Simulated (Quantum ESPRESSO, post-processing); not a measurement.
# ZrO2, fluorite type, strained in the (001) plane: a series in biaxial strain in the plane, part 7 of 7

Wanted: a table for ZrO2, fluorite type, strained in the (001) plane against biaxial strain in the plane, and what can be fitted to it.

Quantum ESPRESSO 7.5; plane-wave DFT, PBE, GBRV ultrasoft pseudopotentials.

So far. Step 6 (Relaxing cell and ions, -3 %):  The last row is no step: it is a fresh SCF in the final cell with a new plane-wave basis, -1 meV from the row before. Step 9 (Variable-cell relaxation, 3 %):  The last row is no step: it is a fresh SCF in the final cell with a new plane-wave basis, +1 meV from the row before.

### Step 12. Variable-cell relaxation, 4 %

Contents of m8.relax.in:

```
&control
  prefix = 'm8.relax'
  outdir = './out'
  pseudo_dir = './pseudo'
  nstep = 40
  forc_conv_thr = 0.001
  calculation = 'vc-relax'
/
&system
  ibrav = 0
  nat = 6
  ntyp = 2
  ecutwfc = 50
  ecutrho = 250
  occupations = 'fixed'
/
&electrons
  conv_thr = 1e-10
  mixing_beta = 0.6
  electron_maxstep = 120
/
&ions
/
&cell
  cell_dofree = 'z'
  press_conv_thr = 0.3
/
ATOMIC_SPECIES
  Zr  91.2240  zr_pbe_v1.uspp.F.UPF
  O   15.9990  o_pbe_v1.2.uspp.F.UPF
CELL_PARAMETERS angstrom
  3.76168375336000 0.00000000000000 0.00000000000000
  0.00000000000000 3.76168375336000 0.00000000000000
  0.00000000000000 0.00000000000000 5.11520831100000
ATOMIC_POSITIONS crystal
  Zr  0.000000000000 0.000000000000 0.000000000000
  O   0.500000000000 0.000000000000 0.250000000000
  O   0.000000000000 0.500000000000 0.250000000000
  Zr  0.500000000000 0.500000000000 0.500000000000
  O   0.500000000000 0.000000000000 0.750000000000
  O   0.000000000000 0.500000000000 0.750000000000
K_POINTS automatic
  6 6 6 0 0 0
```

Started as:

```console
> OMP_NUM_THREADS=1 mpirun -n 4 pw.x -nk 4 -in m8.relax.in > m8.relax.out
```

What it wrote:

```text
[banner, memory and clock lines left out]
Program PWSCF v.7.5 starts
[...]
Message from routine setup:
[...]
number of electrons       =        48.00
     number of Kohn-Sham states=           24
     kinetic-energy cutoff     =      50.0000  Ry
     charge density cutoff     =     250.0000  Ry
[...]
number of k points=    40
[...]
Dense  grid:    32549 G-vectors     FFT dimensions: (  36,  36,  50)
[...]
negative rho (up, down):  1.218E-01 0.000E+00
     Starting wfcs are   42 randomized atomic wfcs
[...]
negative rho (up, down):  1.253E-01 0.000E+00
[...]
estimated scf accuracy    <       2.42947216 Ry
[...]
negative rho (up, down):  1.262E-01 0.000E+00
[...]
estimated scf accuracy    <       3.69129264 Ry
[...]
negative rho (up, down):  1.274E-01 0.000E+00
[...]
estimated scf accuracy    <       0.01805150 Ry
[...]
negative rho (up, down):  1.291E-01 0.000E+00
[...]
estimated scf accuracy    <       0.03295591 Ry
[...]
negative rho (up, down):  1.296E-01 0.000E+00
[...]
estimated scf accuracy    <       0.00038491 Ry
[...]
negative rho (up, down):  1.295E-01 0.000E+00
[...]
estimated scf accuracy    <       0.00000923 Ry
[...]
negative rho (up, down):  1.295E-01 0.000E+00
[...]
estimated scf accuracy    <       0.00000977 Ry
[...]
negative rho (up, down):  1.295E-01 0.000E+00
[...]
estimated scf accuracy    <       0.00000066 Ry
[...]
negative rho (up, down):  1.295E-01 0.000E+00
[...]
estimated scf accuracy    <       0.00000239 Ry
[...]
negative rho (up, down):  1.295E-01 0.000E+00
[...]
estimated scf accuracy    <       0.00000026 Ry
[...]
negative rho (up, down):  1.295E-01 0.000E+00
[...]
estimated scf accuracy    <       0.00000002 Ry
[...]
negative rho (up, down):  1.295E-01 0.000E+00
[...]
estimated scf accuracy    <       0.00000002 Ry
[...]
negative rho (up, down):  1.295E-01 0.000E+00
[...]
estimated scf accuracy    <          2.2E-09 Ry
[...]
negative rho (up, down):  1.295E-01 0.000E+00
[...]
estimated scf accuracy    <          5.7E-10 Ry
[...]
negative rho (up, down):  1.295E-01 0.000E+00
[...]
estimated scf accuracy    <          2.8E-10 Ry
[...]
negative rho (up, down):  1.295E-01 0.000E+00
[...]
highest occupied level (ev):    11.0555
!    total energy              =    -328.37866701 Ry
     estimated scf accuracy    <          1.1E-11 Ry
[...]
one-electron contribution =     -58.92981249 Ry
     hartree contribution      =      57.34186612 Ry
     xc contribution           =     -64.77575186 Ry
     ewald contribution        =    -262.01496878 Ry
     convergence has been achieved in  16 iterations
     negative rho (up, down):  1.295E-01 0.000E+00
[...]
Total force =     0.000000     Total SCF correction =     0.000000
[...]
negative rho (up, down):  1.295E-01 0.000E+00
[...]
negative rho (up, down):  1.293E-01 0.000E+00
[...]
negative rho (up, down):  1.293E-01 0.000E+00
[...]
estimated scf accuracy    <       0.00005145 Ry
[...]
negative rho (up, down):  1.292E-01 0.000E+00
[...]
estimated scf accuracy    <       0.00000838 Ry
[...]
negative rho (up, down):  1.292E-01 0.000E+00
[...]
estimated scf accuracy    <       0.00000159 Ry
[...]
negative rho (up, down):  1.293E-01 0.000E+00
[...]
estimated scf accuracy    <       0.00000007 Ry
[...]
negative rho (up, down):  1.293E-01 0.000E+00
[...]
estimated scf accuracy    <       0.00000005 Ry
[...]
negative rho (up, down):  1.293E-01 0.000E+00
[...]
estimated scf accuracy    <       0.00000003 Ry
[...]
negative rho (up, down):  1.293E-01 0.000E+00
[...]
estimated scf accuracy    <          1.4E-09 Ry
[...]
negative rho (up, down):  1.293E-01 0.000E+00
[...]
estimated scf accuracy    <          5.0E-10 Ry
[...]
negative rho (up, down):  1.293E-01 0.000E+00
[...]
estimated scf accuracy    <          2.5E-10 Ry
[...]
negative rho (up, down):  1.293E-01 0.000E+00
[...]
highest occupied level (ev):    11.2790
!    total energy              =    -328.37977443 Ry
     estimated scf accuracy    <          1.1E-12 Ry
[...]
one-electron contribution =     -57.71240781 Ry
     hartree contribution      =      57.02247207 Ry
     xc contribution           =     -64.81697907 Ry
     ewald contribution        =    -262.87285961 Ry
     convergence has been achieved in  10 iterations
     negative rho (up, down):  1.293E-01 0.000E+00
[...]
Total force =     0.000000     Total SCF correction =     0.000000
[...]
negative rho (up, down):  1.293E-01 0.000E+00
[...]
negative rho (up, down):  1.292E-01 0.000E+00
[...]
negative rho (up, down):  1.292E-01 0.000E+00
[...]
estimated scf accuracy    <       0.00000505 Ry
[...]
negative rho (up, down):  1.292E-01 0.000E+00
[...]
estimated scf accuracy    <       0.00000095 Ry
[...]
negative rho (up, down):  1.292E-01 0.000E+00
[...]
estimated scf accuracy    <       0.00000016 Ry
[...]
negative rho (up, down):  1.292E-01 0.000E+00
[...]
estimated scf accuracy    <          7.7E-09 Ry
[...]
negative rho (up, down):  1.292E-01 0.000E+00
[...]
estimated scf accuracy    <          6.1E-09 Ry
[...]
negative rho (up, down):  1.292E-01 0.000E+00
[...]
estimated scf accuracy    <          2.9E-09 Ry
[...]
negative rho (up, down):  1.292E-01 0.000E+00
[...]
estimated scf accuracy    <          1.0E-10 Ry
[...]
negative rho (up, down):  1.292E-01 0.000E+00
[...]
estimated scf accuracy    <          1.2E-11 Ry
[...]
negative rho (up, down):  1.292E-01 0.000E+00
[...]
estimated scf accuracy    <          3.6E-12 Ry
[...]
negative rho (up, down):  1.292E-01 0.000E+00
[...]
highest occupied level (ev):    11.3495
!    total energy              =    -328.37983757 Ry
     estimated scf accuracy    <          4.4E-13 Ry
[...]
one-electron contribution =     -57.33254459 Ry
     hartree contribution      =      56.92310944 Ry
     xc contribution           =     -64.82983266 Ry
     ewald contribution        =    -263.14056976 Ry
     convergence has been achieved in  10 iterations
     negative rho (up, down):  1.292E-01 0.000E+00
[...]
Total force =     0.000000     Total SCF correction =     0.000000
[...]
negative rho (up, down):  1.292E-01 0.000E+00
[...]
negative rho (up, down):  1.292E-01 0.000E+00
[...]
negative rho (up, down):  1.292E-01 0.000E+00
[...]
estimated scf accuracy    <          4.2E-09 Ry
[...]
negative rho (up, down):  1.292E-01 0.000E+00
[...]
estimated scf accuracy    <          8.7E-10 Ry
[...]
negative rho (up, down):  1.292E-01 0.000E+00
[...]
estimated scf accuracy    <          1.5E-10 Ry
[...]
negative rho (up, down):  1.292E-01 0.000E+00
[...]
estimated scf accuracy    <          7.4E-12 Ry
[...]
negative rho (up, down):  1.292E-01 0.000E+00
[...]
estimated scf accuracy    <          3.2E-12 Ry
[...]
negative rho (up, down):  1.292E-01 0.000E+00
[...]
highest occupied level (ev):    11.3475
!    total energy              =    -328.37983763 Ry
     estimated scf accuracy    <          7.6E-14 Ry
[...]
one-electron contribution =     -57.34350467 Ry
     hartree contribution      =      56.92597871 Ry
     xc contribution           =     -64.82946330 Ry
     ewald contribution        =    -263.13284836 Ry
     convergence has been achieved in   6 iterations
     negative rho (up, down):  1.292E-01 0.000E+00
[...]
Total force =     0.000000     Total SCF correction =     0.000000
[...]
negative rho (up, down):  1.292E-01 0.000E+00
[...]
number of electrons       =        48.00
     number of Kohn-Sham states=           24
     kinetic-energy cutoff     =      50.0000  Ry
     charge density cutoff     =     250.0000  Ry
[...]
number of k points=    40
[...]
Dense  grid:    32165 G-vectors     FFT dimensions: (  36,  36,  50)
[...]
negative rho (up, down):  1.215E-01 0.000E+00
     Starting wfcs are   42 randomized atomic wfcs
[...]
negative rho (up, down):  1.250E-01 0.000E+00
[...]
estimated scf accuracy    <       2.36725967 Ry
[...]
negative rho (up, down):  1.260E-01 0.000E+00
[...]
estimated scf accuracy    <       3.30440417 Ry
[...]
negative rho (up, down):  1.273E-01 0.000E+00
[...]
estimated scf accuracy    <       0.01560588 Ry
[...]
negative rho (up, down):  1.287E-01 0.000E+00
[...]
estimated scf accuracy    <       0.03469356 Ry
[...]
negative rho (up, down):  1.293E-01 0.000E+00
[...]
estimated scf accuracy    <       0.00003653 Ry
[...]
negative rho (up, down):  1.292E-01 0.000E+00
[...]
estimated scf accuracy    <       0.00011594 Ry
[...]
negative rho (up, down):  1.291E-01 0.000E+00
[...]
estimated scf accuracy    <       0.00006128 Ry
[...]
negative rho (up, down):  1.291E-01 0.000E+00
[...]
estimated scf accuracy    <       0.00003183 Ry
[...]
negative rho (up, down):  1.292E-01 0.000E+00
[...]
estimated scf accuracy    <       0.00000967 Ry
[...]
negative rho (up, down):  1.292E-01 0.000E+00
[...]
estimated scf accuracy    <       0.00000065 Ry
[...]
negative rho (up, down):  1.292E-01 0.000E+00
[...]
estimated scf accuracy    <       0.00000004 Ry
[...]
negative rho (up, down):  1.292E-01 0.000E+00
[...]
estimated scf accuracy    <       0.00000002 Ry
[...]
negative rho (up, down):  1.292E-01 0.000E+00
[...]
estimated scf accuracy    <          3.1E-10 Ry
[...]
negative rho (up, down):  1.292E-01 0.000E+00
[...]
estimated scf accuracy    <          4.0E-10 Ry
[...]
negative rho (up, down):  1.292E-01 0.000E+00
[...]
estimated scf accuracy    <          6.7E-11 Ry
[...]
negative rho (up, down):  1.292E-01 0.000E+00
[...]
highest occupied level (ev):    11.3478
!    total energy              =    -328.37973946 Ry
     estimated scf accuracy    <          2.3E-13 Ry
[...]
one-electron contribution =     -57.34335716 Ry
     hartree contribution      =      56.92589861 Ry
     xc contribution           =     -64.82943255 Ry
     ewald contribution        =    -263.13284836 Ry
     convergence has been achieved in  16 iterations
     negative rho (up, down):  1.292E-01 0.000E+00
[...]
Total force =     0.000000     Total SCF correction =     0.000000
[...]
negative rho (up, down):  1.292E-01 0.000E+00
[...]
```

Elapsed: 43 s, on 4 MPI ranks of AMD EPYC 9R14 (Zen 4), shared host; peak memory 0.43 GiB.

Relaxation path:

| step | energy less that of the first step (eV) | largest force (eV/Å) | volume (Å³) |
| --- | --- | --- | --- |
| 1 | 0.0000 | 0.0000 | 72.38 |
| 2 | -0.0151 | 0.0000 | 71.69 |
| 3 | -0.0159 | 0.0000 | 71.48 |
| 4 | -0.0159 | 0.0000 | 71.48 |
| 5 | -0.0146 | 0.0000 | 71.48 |

| conventional cell, symmetrised | before | after | change |
| --- | --- | --- | --- |
| a (Å) | 3.762 | 3.762 | -0.0 % |
| b (Å) | 3.762 | 3.762 | -0.0 % |
| c (Å) | 5.115 | 5.052 | -1.2 % |
| volume (Å³/atom) | 12.06 | 11.91 | -1.2 % |

The relaxed structure:

```cif
data_structure
_symmetry_space_group_name_H-M 'P 1'
_symmetry_Int_Tables_number 1
_cell_length_a 3.7617
_cell_length_b 3.7617
_cell_length_c 5.0517
_cell_angle_alpha 90.000
_cell_angle_beta 90.000
_cell_angle_gamma 90.000
_cell_volume 71.48
loop_
_atom_site_label
_atom_site_type_symbol
_atom_site_fract_x
_atom_site_fract_y
_atom_site_fract_z
_atom_site_occupancy
Zr1 Zr 0.00000 0.00000 0.00000 1
O2 O 0.50000 0.00000 0.25000 1
O3 O 0.00000 0.50000 0.25000 1
Zr4 Zr 0.50000 0.50000 0.50000 1
O5 O 0.50000 0.00000 0.75000 1
O6 O 0.00000 0.50000 0.75000 1
```

 The last row is no step: it is a fresh SCF in the final cell with a new plane-wave basis, +1 meV from the row before.

Read from the output:

| Quantity | Value |
| --- | --- |
| free energy | -4467.8340 eV |
| valence top, on the run's zero | 11.35 eV |

### Step 13. Ground state, 4 %

Contents of m8.scf.in:

```
&control
  prefix = 'm8.scf'
  outdir = './out'
  pseudo_dir = './pseudo'
  calculation = 'scf'
  tprnfor = .true.
/
&system
  ibrav = 0
  nat = 6
  ntyp = 2
  ecutwfc = 40
  ecutrho = 200
  occupations = 'fixed'
  nbnd = 28
/
&electrons
  conv_thr = 1e-09
  mixing_beta = 0.6
  electron_maxstep = 120
/
ATOMIC_SPECIES
  Zr  91.2240  zr_pbe_v1.uspp.F.UPF
  O   15.9990  o_pbe_v1.2.uspp.F.UPF
CELL_PARAMETERS angstrom
  3.76168375300000 0.00000000000000 0.00000000000000
  0.00000000000000 3.76168375300000 0.00000000000000
  0.00000000000000 0.00000000000000 5.05168272000000
ATOMIC_POSITIONS crystal
  Zr  0.000000000000 0.000000000000 0.000000000000
  O   0.500000000000 0.000000000000 0.250000000100
  O   0.000000000000 0.500000000000 0.250000000100
  Zr  0.500000000000 0.500000000000 0.500000000000
  O   0.500000000000 0.000000000000 0.749999999900
  O   0.000000000000 0.500000000000 0.749999999900
K_POINTS automatic
  6 6 6 0 0 0
```

Started as:

```console
> OMP_NUM_THREADS=1 mpirun -n 4 pw.x -nk 4 -in m8.scf.in > m8.scf.out
```

What it wrote:

```text
[banner, memory and clock lines left out]
Program PWSCF v.7.5 starts
[...]
Message from routine setup:
[...]
number of electrons       =        48.00
     number of Kohn-Sham states=           28
     kinetic-energy cutoff     =      40.0000  Ry
     charge density cutoff     =     200.0000  Ry
[...]
number of k points=    40
[...]
Dense  grid:    23027 G-vectors     FFT dimensions: (  32,  32,  45)
[...]
negative rho (up, down):  1.269E-01 0.000E+00
     Starting wfcs are   42 randomized atomic wfcs
[...]
negative rho (up, down):  1.312E-01 0.000E+00
[...]
estimated scf accuracy    <       2.41455746 Ry
[...]
negative rho (up, down):  1.317E-01 0.000E+00
[...]
estimated scf accuracy    <       3.84604709 Ry
[...]
negative rho (up, down):  1.331E-01 0.000E+00
[...]
estimated scf accuracy    <       0.02829051 Ry
[...]
negative rho (up, down):  1.349E-01 0.000E+00
[...]
estimated scf accuracy    <       0.02806867 Ry
[...]
negative rho (up, down):  1.358E-01 0.000E+00
[...]
estimated scf accuracy    <       0.00066318 Ry
[...]
negative rho (up, down):  1.356E-01 0.000E+00
[...]
estimated scf accuracy    <       0.00073530 Ry
[...]
negative rho (up, down):  1.356E-01 0.000E+00
[...]
estimated scf accuracy    <       0.00003499 Ry
[...]
negative rho (up, down):  1.356E-01 0.000E+00
[...]
estimated scf accuracy    <       0.00006593 Ry
[...]
negative rho (up, down):  1.357E-01 0.000E+00
[...]
estimated scf accuracy    <       0.00001113 Ry
[...]
negative rho (up, down):  1.357E-01 0.000E+00
[...]
estimated scf accuracy    <       0.00000911 Ry
[...]
negative rho (up, down):  1.357E-01 0.000E+00
[...]
estimated scf accuracy    <       0.00000101 Ry
[...]
negative rho (up, down):  1.357E-01 0.000E+00
[...]
highest occupied, lowest unoccupied level (ev):    11.3486   13.9026
!    total energy              =    -328.37837471 Ry
     estimated scf accuracy    <          8.6E-10 Ry
[...]
one-electron contribution =     -57.34198652 Ry
     hartree contribution      =      56.92537243 Ry
     xc contribution           =     -64.82891224 Ry
     ewald contribution        =    -263.13284837 Ry
     convergence has been achieved in  12 iterations
     negative rho (up, down):  1.357E-01 0.000E+00
[...]
Total force =     0.000004     Total SCF correction =     0.000003
[...]
```

Elapsed: 7.5 s, on 4 MPI ranks; peak memory 0.36 GiB.

Read from the output:

```
free energy                          : -4467.8154 eV
conduction bottom, on the run's zero : 13.90 eV
gap by band count                    : 2.554 eV
```

### Step 14. Complex band structure, 4 %

Contents of m8.cbs.in:

```
&inputcond
  outdir = './out'
  prefixl = 'm8.scf'
  band_file = 'm8.cbs'
  ikind = 0
  ewind = 4.0
  epsproj = 1e-05
  nz1 = 7
  energy0 = 5.55
  denergy = -0.15
/
3
  0.00000000 0.00000000 1.00000000
  0.50000000 0.00000000 1.00000000
  0.50000000 0.50000000 1.00000000
45
```

Started as:

```console
> OMP_NUM_THREADS=1 mpirun -n 4 pwcond.x -in m8.cbs.in > m8.cbs.out
```

What it wrote:

```text
[banner, memory and clock lines left out]
Program PWCOND v.7.5 starts
[citation notice left out]

[...]
./out/m8.scf.save/

[...]
negative rho (up, down):  1.357E-01 0.000E+00
     Reading collected, re-writing distributed wavefunctions

===== INPUT FILE containing the left lead =====

     GEOMETRY:

     lattice parameter (alat)  =       7.1086  a.u.
     the volume                =     482.3888 (a.u.)^3
     the cross section         =      50.5315 (a.u.)^2
     l of the unit cell        =       1.3429 (alat)
[...]
0.1324140   0.0000000   5.4000000
 Left moving states:
   k1(2pi/a)   k2(2pi/a)   E-Ef (eV)
  -0.1324141   0.0000000   5.4000000
[... further energies and points left out ...]
---  E-Ef =   -0.9000000  k =    0.5000000   0.5000000
---  ie =         44  ik =          3
 Nchannels of the left tip =            0
 Right moving states:
   k1(2pi/a)   k2(2pi/a)   E-Ef (eV)
 Left moving states:
   k1(2pi/a)   k2(2pi/a)   E-Ef (eV)

---  E-Ef =   -1.0500000  k =    0.5000000   0.5000000
---  ie =         45  ik =          3
 Nchannels of the left tip =            0
 Right moving states:
   k1(2pi/a)   k2(2pi/a)   E-Ef (eV)
 Left moving states:
   k1(2pi/a)   k2(2pi/a)   E-Ef (eV)

[...]
```

Elapsed: 82 s, on 4 MPI ranks; peak memory 0.32 GiB.

K across = (0, 0) in the cell's reciprocal vectors; values within 0.0025 1/Å of each other count once, columns are sorted by size at each energy, a dash where no further value was kept. The Im kz of the slowest decaying states by energy, zero at the highest filled level of the SCF mesh:

| energy (eV) | decay 1 (Å⁻¹) | decay 2 (Å⁻¹) | decay 3 (Å⁻¹) |
| --- | --- | --- | --- |
| -1.050 | 0.934 | 0.996 | 1.22 |
| -0.450 | 0.48 | 0.883 | 0.938 |
| 0.000 | 0.014 | 0.159 | 0.572 |
| 0.450 | 0.175 | 0.215 | 0.629 |
| 1.050 | 0.25 | 0.255 | 0.678 |
| 1.500 | 0.268 | 0.282 | 0.662 |
| 1.950 | 0.264 | 0.303 | 0.551 |
| 2.550 | 0.048 | 0.205 | 0.316 |
| 3.000 | 0.247 | 0.315 | 0.467 |
| 3.450 | 0.304 | 0.411 | 0.721 |
| 4.050 | 0.187 | 0.27 | 0.305 |
| 4.500 | 0.223 | 0.316 | 0.381 |
| 4.950 | 0.13 | 0.261 | 0.419 |
| 5.550 | 0.121 | 0.442 | 0.582 |

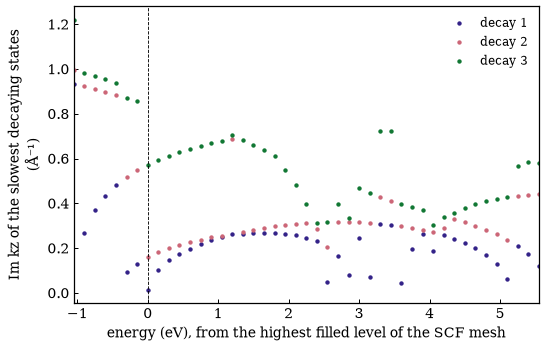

Im kz of the slowest decaying states, plotted against energy.

### Step 15. The series side by side

The series in one table, energies over the lowest:

| biaxial strain in the plane | energy (eV) | gap on the mesh (eV) | peak of the slowest decay at Γ (1/Å) | energy of that peak over the valence top (eV) | peak of the slowest decay at (1/2, 0) (1/Å) | peak of the slowest decay at (1/2, 1/2) (1/Å) |
| --- | --- | --- | --- | --- | --- | --- |
| -4 % | 0.4285 | 2.876 | 0.266 | 1.05 | - | - |
| -3 % | 0.2379 | 3.027 | 0.268 | 1.2 | 0.46 | 0.524 |
| -2 % | 0.1050 | 3.151 | 0.269 | 1.35 | 0.464 | - |
| -1 % | 0.0267 | 3.25 | 0.27 | 1.5 | 0.469 | 0.535 |
| 0 % | 0.0000 | 3.325 | 0.271 | 1.65 | 0.474 | 0.539 |
| 1 % | 0.0219 | 3.124 | 0.271 | 1.65 | 0.477 | 0.541 |
| 2 % | 0.0897 | 2.929 | 0.27 | 1.65 | 0.481 | 0.542 |
| 3 % | 0.2007 | 2.738 | 0.27 | 1.65 | 0.48 | 0.542 |
| 4 % | 0.3524 | 2.554 | 0.268 | 1.5 | 0.481 | 0.542 |

### Step 16. A check by hand

Within ±2 % E = 243.4 eV × ε². With E = V M ε² for equal strain along both axes, M = 243.4/66.92 Å³ × 160.2 = 583 GPa.

### Step 17. Outcome

| Item | Value |
| --- | --- |
| gap on the mesh, at -4 % and at 4 % | 2.88, 2.55 eV |
| peak of the slowest decay at Γ, at -4 % and at 4 % | 0.27, 0.27 1/Å |
| energy of that peak over the valence top, at -4 % and at 4 % | 1.05, 1.50 eV |
| peak of the slowest decay at (1/2, 0), at -3 % and at 4 % | 0.46, 0.48 1/Å |
| biaxial modulus, with c free | 583 GPa |

What this shows: The series holds 9 members (PBE, GBRV ultrasoft). From -4 % to 4 % the gap on the mesh goes from 2.88 to 2.55 eV by way of 3.32 at 0 %. Strain of either sign splits the degenerate band edges, which is one way to get a peak at zero. From -4 % to 4 % the peak of the slowest decay at Γ goes from 0.27 to 0.27 1/Å by way of 0.27 at 0 %. From -4 % to 4 % the energy of that peak over the valence top goes from 1.05 to 1.50 eV by way of 1.65 at 0 %. From -3 % to 4 % the peak of the slowest decay at (1/2, 0) goes from 0.46 to 0.48 1/Å, not quite steadily. Atoms keep their symmetric sites, so polar or tilted distortions are left out; semilocal gaps and decay constants are too small; no spin-orbit coupling; three points across.

[Logs are printed without paths, hosts, clocks, repeated set-up lines and the standing remarks that a program may print on its own settings, such as how far it seeks lower states.]

[Hosts, paths, dates, database ids (printed as entryN), source tags and the programs' standing remarks are cut or masked in the printed files.]

[Maps of the electrostatic potential energy from the unnamed code leave out the sawtooth potential of an applied field or a dipole correction, so their vacuum need not be flat; planar profiles and work functions include it.]
